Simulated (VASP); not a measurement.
# A slab model of 1T-GeClI monolayer, part 2 of 3

Aim: model 1T-GeClI monolayer by a slab and find how far its highest filled level lies below the vacuum.

VASP 6.6.1; PBE; plane waves and PAW (I, Ge, Cl).

So far. Step 2 (Surface relaxation): The run ended after 15 ionic steps, 3.546 eV below its first step, once forces and stress met EDIFFG = -0.02.

### 3. Potential and states of the slab

A static run writes the electrostatic potential without exchange and correlation (LVHAR), which is flat in the vacuum and gives the level to count from. The dipole correction cancels the field that unlike faces would set up across the vacuum.

The input, INCAR:

```
SYSTEM = GeICl
PREC = Normal
ENCUT = 300
EDIFF = 1E-06
NELM = 120
ISMEAR = -1
SIGMA = 0.05
LREAL = .FALSE.
ALGO = Fast
GGA = PE
NBANDS = 22
LORBIT = 11
LWAVE = .FALSE.
LCHARG = .TRUE.
IDIPOL = 3
LDIPOL = .TRUE.
DIPOL = 0.5 0.5 0.504
LVHAR = .TRUE.
LVACPOTAV = .TRUE.
LELF = .TRUE.
NEDOS = 1500
```

The input, POSCAR:

```
GeICl
1.0
    4.1332432527      0.0000000000      0.0000000000
   -2.0666216263      3.5794936568      0.0000000000
    0.0000000000      0.0000000000     20.3008001343
I Ge Cl
1 1 1
Direct
    0.6666666667      0.3333333333      0.4219387722
    0.0000000000      0.0000000000      0.5125364027
    0.3333333333      0.6666666667      0.5781338294
```

The input, KPOINTS:

```
Automatic mesh
0
Gamma
12 12 1
0 0 0
```

PAW data sets: I, Ge and Cl (PBE family, release 64).

Started as:

```console
> mpirun -np 2 vasp_std
```

The program printed:

```text
[banner, memory and clock lines left out]
running    2 mpi-ranks, on    1 nodes
 distrk:  each k-point on    2 cores,    1 groups
 distr:  one band on    1 cores,    2 groups

 POSCAR found type information on POSCAR I GeCl
 POSCAR found :  3 types and       3 ions
 LDA part: xc-table for (Slater+PW92), standard interpolation
 POSCAR, INCAR and KPOINTS ok, starting setup
 FFT: planning ... GRIDC
 FFT: planning ... GRID_SOFT
 FFT: planning ... GRID
 WAVECAR not read
 entering main loop
       N       E                     dE             d eps       ncg     rms          rms(c)
DAV:   1     0.102559694453E+03    0.10256E+03   -0.40570E+03   836   0.370E+02
DAV:   2     0.460318056537E+01   -0.97957E+02   -0.91207E+02  1190   0.993E+01
DAV:   3    -0.944525790688E+01   -0.14048E+02   -0.13898E+02  1066   0.423E+01
DAV:   4    -0.978228455762E+01   -0.33703E+00   -0.33690E+00  1134   0.810E+00
DAV:   5    -0.978435535109E+01   -0.20708E-02   -0.20708E-02  1196   0.601E-01    0.494E+00
RMM:   6    -0.949959477340E+01    0.28476E+00   -0.38460E-01  1014   0.189E+00    0.299E+00
RMM:   7    -0.949818040587E+01    0.14144E-02   -0.96648E-02  1099   0.978E-01    0.127E+00
RMM:   8    -0.949796213536E+01    0.21827E-03   -0.12804E-02  1082   0.486E-01    0.163E-01
RMM:   9    -0.949795407832E+01    0.80570E-05   -0.11091E-03  1264   0.159E-01    0.711E-02
RMM:  10    -0.949826295258E+01   -0.30887E-03   -0.43084E-04  1106   0.899E-02    0.318E-02
RMM:  11    -0.949836942360E+01   -0.10647E-03   -0.84047E-05  1184   0.440E-02    0.110E-02
RMM:  12    -0.949848183012E+01   -0.11241E-03   -0.32896E-05  1190   0.244E-02    0.811E-03
RMM:  13    -0.949850644733E+01   -0.24617E-04   -0.89606E-06  1181   0.123E-02    0.286E-03
RMM:  14    -0.949855731539E+01   -0.50868E-04   -0.88412E-06  1137   0.982E-03    0.215E-03
RMM:  15    -0.949857721847E+01   -0.19903E-04   -0.42958E-06  1113   0.619E-03    0.140E-03
RMM:  16    -0.949858888748E+01   -0.11669E-04   -0.11936E-06  1040   0.338E-03    0.139E-03
RMM:  17    -0.949859338566E+01   -0.44982E-05   -0.37478E-07  1030   0.206E-03    0.767E-04
RMM:  18    -0.949859818774E+01   -0.48021E-05   -0.14174E-07   988   0.135E-03    0.582E-04
RMM:  19    -0.949859882277E+01   -0.63503E-06   -0.15066E-08   836   0.708E-04
|                                                                             |
|           W    W    AA    RRRRR   N    N  II  N    N   GGGG   !!!           |
|           W    W   A  A   R    R  NN   N  II  NN   N  G    G  !!!           |
|           W    W  A    A  R    R  N N  N  II  N N  N  G       !!!           |
|           W WW W  AAAAAA  RRRRR   N  N N  II  N  N N  G  GGG   !            |
|           WW  WW  A    A  R   R   N   NN  II  N   NN  G    G                |
|           W    W  A    A  R    R  N    N  II  N    N   GGGG   !!!           |
|                                                                             |
|     Did not find any points to average over, which means that no vacuum     |
|     field-free region was found. Please increase the size of  your cell     |
|     in the dimension of the dipole correction to obtain accurate            |
|     workfunction values.                                                    |
|                                                                             |

   1 F= -.94985988E+01 E0= -.94985988E+01  d E =-.893669E-10
```

Elapsed: 28 s, on 2 MPI ranks of AMD EPYC 7R43, shared host; peak memory 0.29 GiB; 53 s of CPU time.

OUTCAR, selected parts (step 3):

```text
  LATTYP: Found a hexagonal cell.
 ALAT       =     4.1332432527
 C/A-ratio  =     4.9115909452

The static configuration has the point symmetry C_3v.

 Found     19 irreducible k-points:

   k-points           NKPTS =     19   k-points in BZ     NKDIM =     19   number of bands    NBANDS=     22

   dimension x,y,z NGX =    18 NGY =   18 NGZ =   90
   dimension x,y,z NGXF=    36 NGYF=   36 NGZF=  180

   ENCUT  =  300.0 eV  22.05 Ry    4.70 a.u.   5.84  5.84 28.67*2*pi/ulx,y,z

   NELECT =      18.0000    total number of electrons

 dipolmoment           0.000000      0.000000      0.053549 electrons x Angstroem

 E-fermi :  -2.9108

 k-point     1 :       0.0000    0.0000    0.0000
  band No.  band energies     occupation
    ...
      5      -6.0302      2.00000
      6      -5.4772      2.00000
      7      -4.5956      2.00000
      8      -4.3395      2.00000
      9      -4.3395      2.00000
     10      -1.4634      0.00000
     11      -0.5632      0.00000
     12      -0.5632      0.00000
     13       1.7282      0.00000
     14       2.4118      0.00000
    ...

 k-point     2 :       0.0833    0.0000    0.0000
  band No.  band energies     occupation
    ...
      5      -6.0796      2.00000
      6      -5.4579      2.00000
      7      -4.8415      2.00000
      8      -4.3830      2.00000
      9      -4.2460      2.00000
     10      -1.2480      0.00000
     11      -0.5645      0.00000
     12      -0.4790      0.00000
     13       1.8233      0.00000
     14       2.4895      0.00000
    ...

  Total       -0.0720287     -0.0720287     -0.0705655     -0.0000000     -0.0000000      0.0000000
  in kB       -0.3842294     -0.3842294     -0.3764239     -0.0000000     -0.0000000      0.0000000
  external PRESSURE =      -0.3816276 kB  Pullay stress =       0.0000000 kB

  energy-cutoff  :      300.00
  volume of cell :      300.35
      direct lattice vectors                 reciprocal lattice vectors
     4.133243253  0.000000000  0.000000000     0.241940757  0.139684561  0.000000000
    -2.066621626  3.579493657  0.000000000     0.000000000  0.279369122  0.000000000
     0.000000000  0.000000000 20.300800134     0.000000000  0.000000000  0.049259142

 POSITION                                       TOTAL-FORCE (eV/Angst)
 -----------------------------------------------------------------------------------
      2.06662      1.19316      8.56569        -0.000000      0.000000      0.004242
      0.00000      0.00000     10.40490         0.000000      0.000000     -0.017070
     -0.00000      2.38633     11.73658        -0.000000      0.000000      0.012828
 -----------------------------------------------------------------------------------
    total drift:                                0.000003      0.000003      0.000709

  FREE ENERGIE OF THE ION-ELECTRON SYSTEM (eV)
  ---------------------------------------------------
  free  energy   TOTEN  =        -9.4985988228 eV

  energy  without entropy=       -9.4985988227  energy(sigma->0) =       -9.49859882

 vacuum level on the upper side and lower side of the slab         2.865         2.208

 total charge
# of ion       s       p       d       tot
------------------------------------------
    1        1.516   2.746   0.016   4.279
    2        1.415   0.553   0.051   2.018
    3        1.608   3.474   0.000   5.081
--------------------------------------------------
tot          4.539   6.773   0.067  11.379

[... 1 part as in an earlier step ...]

[... 7 further parts left out ...]
```

Numbers from this step:

* electronic cycles: 19
* free energy (TOTEN): -9.499 eV
* Fermi energy: -2.911 eV
* dipole moment: 0, 0, 0.05355 e·Å
* vacuum levels: 2.865, 2.208 eV
* ionisation potentials of the upper and lower face: 6.894, 6.237 eV
* electron affinities of the upper and lower face: 4.328, 3.671 eV

The density of states has structure finer than the step of the table below, so its rows give means over 2 eV, whole bins alone (the curve runs from -12.0 to 10.5 eV). Peaks (eV: height): total -1.2: 7.04, 4.5: 5.91, 9.4: 5.90, 10.3: 7.30; I s -11.3: 3.21; I p -2.2: 0.513, -1.2: 2.24, -0.1: 1.51, 4.5: 0.539; Ge s -7.0: 1.96, -0.1: 0.851; Ge p -3.4: 0.325, 3.8: 1.50, 4.2: 1.84, 4.5: 1.93.

Table of density of states by energy, zero at the valence-band top; means over each step; values in states/eV/cell:

```
energy (eV)    total      I s      I p     Ge s    Ge p     Cl p
        -10  0.00182  0.00135        0   7.0e-6  7.9e-6        0
         -8    0.318  0.00441  0.00979    0.167  3.9e-5   0.0185
         -6    0.681   0.0323   0.0218    0.341  1.9e-4   0.0368
         -4    0.881  0.00414    0.108   6.4e-4  0.0795    0.254
         -2     3.41  0.00678    0.644   0.0132   0.158     1.15
          0     1.70   7.5e-4    0.587    0.160  0.0294    0.278
          2    0.130  0.00302   0.0102   5.3e-4  0.0427  0.00138
          4     2.87   0.0337    0.234  0.00268   0.997    0.239
          6     1.16  0.00197   0.0249  0.00173  0.0129   0.0145
          8     4.07   0.0131    0.106  0.00715  0.0544   0.0638
```

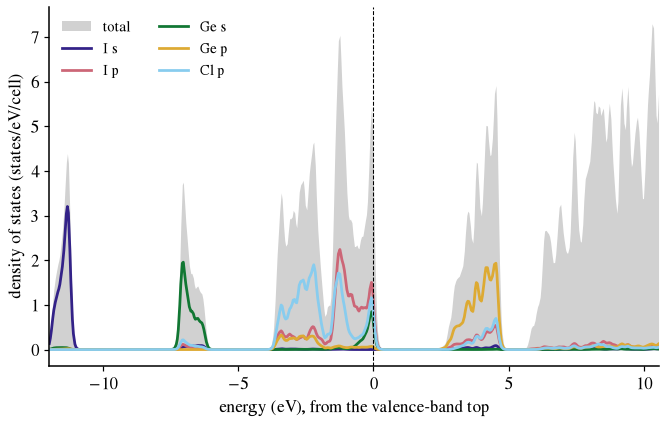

Density of states, plotted against energy.

Zero at the Fermi level. Planar average of the electrostatic potential against height:

```
height (Å)  planar average of the electrostatic potential (eV)
         0                                                5.45
         2                                                5.12
         4                                                5.12
         6                                                5.09
         8                                               -5.20
        10                                               -3.31
        12                                               -4.39
        14                                                5.76
        16                                                5.78
        18                                                5.78
        20                                                5.73
```

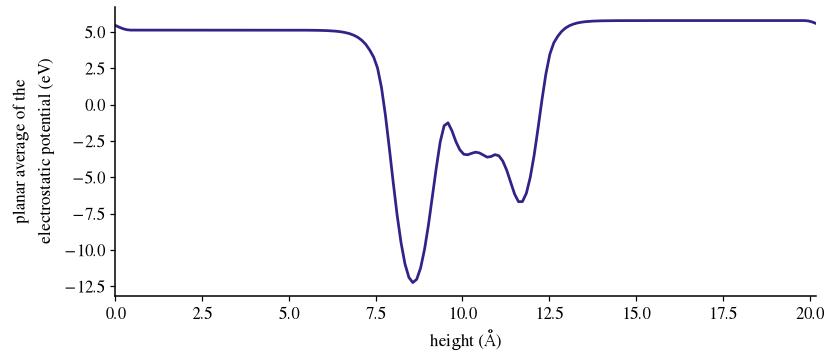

Planar average of the electrostatic potential, plotted against height.

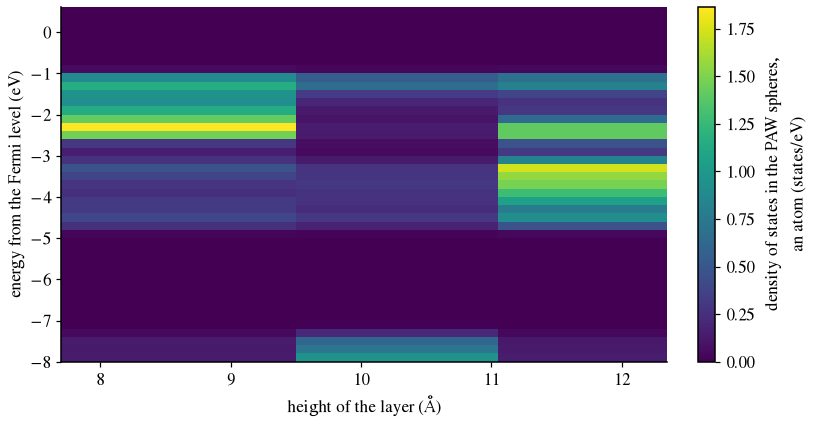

Density of states in the PAW spheres, an atom over height of the layer and energy from the Fermi level.

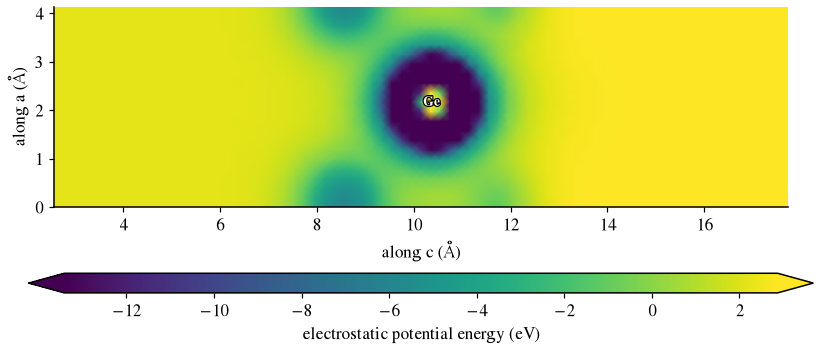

Electrostatic potential energy in the ca plane at fractional y = 0.000, with atoms of Ge within 0.2 Å of it. With pseudopotentials it is smooth inside the atoms' cores, unlike the true potential. The map starts off the cell's origin, so that atoms lie inside it. The far vacuum is left out of the map.

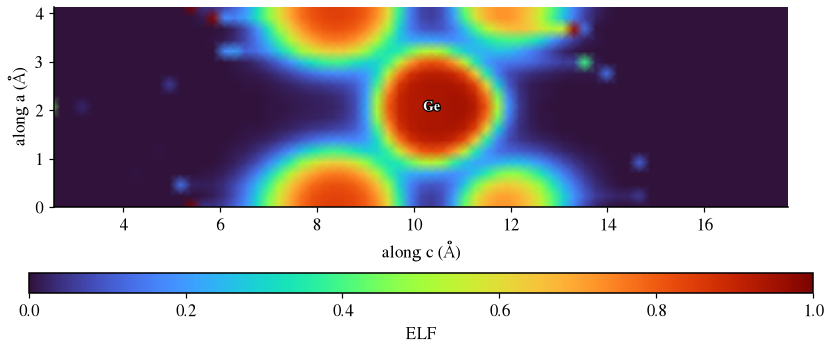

ELF in the ca plane at fractional y = 0.000, with atoms of Ge within 0.2 Å of it. It is the smooth field of the valence electrons, not physical close to the nuclei. The map starts off the cell's origin, so that atoms lie inside it. The far vacuum is left out of the map.

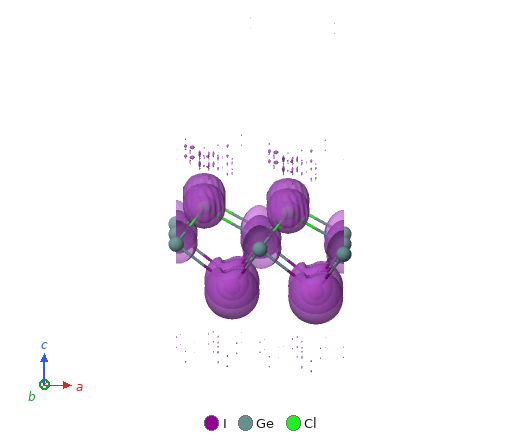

Surface of ELF = 0.85. 2×2×1 cells are drawn.

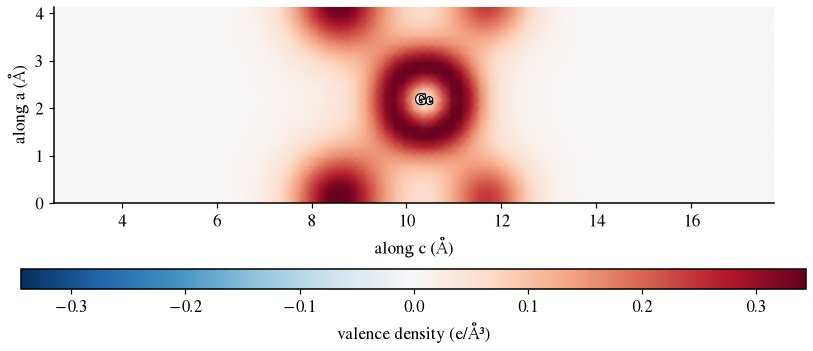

Valence density in the ca plane at fractional y = 0.000, with atoms of Ge within 0.2 Å of it. It is the smooth field of the valence electrons, not physical close to the nuclei. The map starts off the cell's origin, so that atoms lie inside it. The far vacuum is left out of the map.

The map of layer states is cut here 0.5 eV above the Fermi level, so it leaves out the states above that.

The vacuum level lies 6.89 eV above the highest filled level at the upper face; the two faces differ by 0.66 eV, the step that the slab's dipole of 0.054 e·Å makes.

VASP counts the dipole in electrons times Å, so a positive number points the physical dipole along −c.

The program found no field-free point at its default tolerance, but its printed level agrees with the flat part of the planar average.

### 4. The slab in a field, field -0.1

A field across the slab, with the atoms held, gives the electronic response: the dipole changes linearly with the field, and the energy has a linear term from the slab's own dipole and a quadratic one from its polarisability.

The input, INCAR:

```
SYSTEM = GeICl
PREC = Normal
ENCUT = 300
EDIFF = 1E-06
NELM = 120
ISMEAR = -1
SIGMA = 0.05
LREAL = .FALSE.
ALGO = Fast
GGA = PE
NBANDS = 15
LORBIT = 11
LWAVE = .FALSE.
LCHARG = .FALSE.
KPAR = 2
IDIPOL = 3
LDIPOL = .TRUE.
DIPOL = 0.5 0.5 0.504
EFIELD = -0.1
LVHAR = .TRUE.
```

POSCAR is that of step 3.

KPOINTS is that of step 3.

Started as:

```console
> mpirun -np 2 vasp_std
```

The program printed:

```text
[... set-up lines as in an earlier step ...]
 entering main loop
       N       E                     dE             d eps       ncg     rms          rms(c)
DAV:   1     0.113618024851E+03    0.11362E+03   -0.43158E+03   578   0.545E+02
DAV:   2     0.592473356845E+01   -0.10769E+03   -0.10179E+03   949   0.127E+02
DAV:   3    -0.941011514583E+01   -0.15335E+02   -0.15213E+02   689   0.599E+01
DAV:   4    -0.976161616614E+01   -0.35150E+00   -0.35121E+00   770   0.117E+01
DAV:   5    -0.976773967374E+01   -0.61235E-02   -0.61232E-02   808   0.153E+00    0.481E+00
RMM:   6    -0.949286912273E+01    0.27487E+00   -0.44513E-01   648   0.286E+00    0.304E+00
RMM:   7    -0.949661398006E+01   -0.37449E-02   -0.13727E-01   670   0.161E+00    0.121E+00
RMM:   8    -0.949517320361E+01    0.14408E-02   -0.19648E-02   655   0.796E-01    0.159E-01
RMM:   9    -0.949483699795E+01    0.33621E-03   -0.16971E-03   753   0.273E-01    0.627E-02
RMM:  10    -0.949500703077E+01   -0.17003E-03   -0.48597E-04   737   0.136E-01    0.298E-02
RMM:  11    -0.949509127856E+01   -0.84248E-04   -0.92695E-05   735   0.639E-02    0.854E-03
RMM:  12    -0.949513870278E+01   -0.47424E-04   -0.29423E-05   748   0.337E-02    0.547E-03
RMM:  13    -0.949516737048E+01   -0.28668E-04   -0.85529E-06   664   0.180E-02    0.276E-03
RMM:  14    -0.949519535011E+01   -0.27980E-04   -0.52387E-06   622   0.119E-02    0.136E-03
RMM:  15    -0.949521144845E+01   -0.16098E-04   -0.28831E-06   592   0.775E-03    0.110E-03
RMM:  16    -0.949521782146E+01   -0.63730E-05   -0.76999E-07   531   0.438E-03    0.843E-04
RMM:  17    -0.949522192452E+01   -0.41031E-05   -0.46255E-07   513   0.309E-03    0.544E-04
RMM:  18    -0.949522286091E+01   -0.93639E-06   -0.77259E-08   374   0.176E-03
   1 F= -.94952229E+01 E0= -.94952229E+01  d E =-.824390E-10
```

Wall time 18 s (2 MPI ranks); peak memory 0.3 GiB.

Parts of OUTCAR (step 4):

```text
The static configuration has the point symmetry C_3v.

 Found     19 irreducible k-points:

   NELECT =      18.0000    total number of electrons

 dipolmoment           0.000000      0.000000      0.013586 electrons x Angstroem

 E-fermi :  -2.9267

 k-point     1 :       0.0000    0.0000    0.0000
  band No.  band energies     occupation
    ...
      5      -6.0321      2.00000
      6      -5.4796      2.00000
      7      -4.6239      2.00000
      8      -4.3687      2.00000
      9      -4.3687      2.00000
     10      -1.4822      0.00000
     11      -0.5809      0.00000
     12      -0.5809      0.00000
     13       1.4560      0.00000
     14       2.4910      0.00000
    ...

 k-point     2 :       0.0833    0.0000    0.0000
  band No.  band energies     occupation
    ...
      5      -6.0819      2.00000
      6      -5.4621      2.00000
      7      -4.8719      2.00000
      8      -4.4117      2.00000
      9      -4.2708      2.00000
     10      -1.2657      0.00000
     11      -0.5846      0.00000
     12      -0.4967      0.00000
     13       1.5486      0.00000
     14       2.5686      0.00000
    ...

  Total       -0.0805287     -0.0805287     -0.0690066     -0.0000000      0.0000000      0.0000000
  in kB       -0.4295713     -0.4295713     -0.3681081     -0.0000000      0.0000000      0.0000000
  external PRESSURE =      -0.4090836 kB  Pullay stress =       0.0000000 kB

 POSITION                                       TOTAL-FORCE (eV/Angst)
 -----------------------------------------------------------------------------------
      2.06662      1.19316      8.56569         0.000000      0.000000     -0.012454
      0.00000      0.00000     10.40490         0.000000      0.000000      0.021796
     -0.00000      2.38633     11.73658        -0.000000      0.000000     -0.009342
 -----------------------------------------------------------------------------------
    total drift:                                0.000002      0.000004      0.001113

  FREE ENERGIE OF THE ION-ELECTRON SYSTEM (eV)
  ---------------------------------------------------
  free  energy   TOTEN  =        -9.4952228609 eV

  energy  without entropy=       -9.4952228608  energy(sigma->0) =       -9.49522286

 vacuum level on the upper side and lower side of the slab         3.598         1.490

 total charge
# of ion       s       p       d       tot
------------------------------------------
    1        1.516   2.748   0.016   4.280
    2        1.415   0.552   0.051   2.018
    3        1.608   3.472   0.000   5.080
--------------------------------------------------
tot          4.539   6.772   0.067  11.378

[... 8 parts as in an earlier step ...]

[... 5 further parts left out ...]
```

Numbers from this step:

| Item | Value |
| --- | --- |
| electronic cycles | 18 |
| free energy (TOTEN) | -9.495 eV |
| Fermi energy | -2.927 eV |
| dipole moment | 0, 0, 0.01359 e·Å |
| gap on the k-mesh | 2.567 eV |
| least direct gap on the k-mesh | 2.886 eV |

Zero at the Fermi level. Planar average of the electrostatic potential against height:

```
height (Å)  planar average of the electrostatic potential (eV)
         0                                                5.47
         2                                                4.57
         4                                                4.77
         6                                                4.94
         8                                               -5.22
        10                                               -3.32
        12                                               -4.37
        14                                                5.92
        16                                                6.14
        18                                                6.34
        20                                                6.38
```

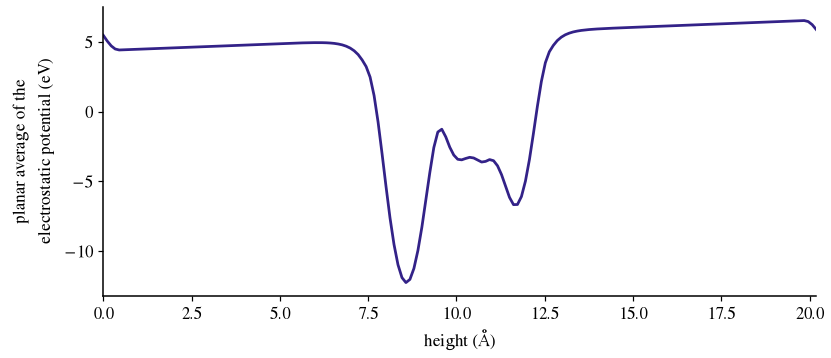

Planar average of the electrostatic potential, plotted against height.

Energy at zero smearing: -9.49522 eV.

(Part 2 of 3 ends here.)

[Lines on the potential files, build, host, timing and source positions are cut from VASP's logs without a mark.]

[Logs are printed without paths, hosts, clocks, repeated set-up lines and the standing remarks that a program may print on its own settings, such as how far it seeks lower states.]

[Hosts, paths, dates, database ids (printed as entryN), source tags and the programs' standing remarks are cut or masked in the printed files.]

[Runs that stopped without an error message from VASP are left out.]

[In band tables of VASP the shares of atoms and orbitals are scaled to a sum of 1 inside the atoms' spheres.]
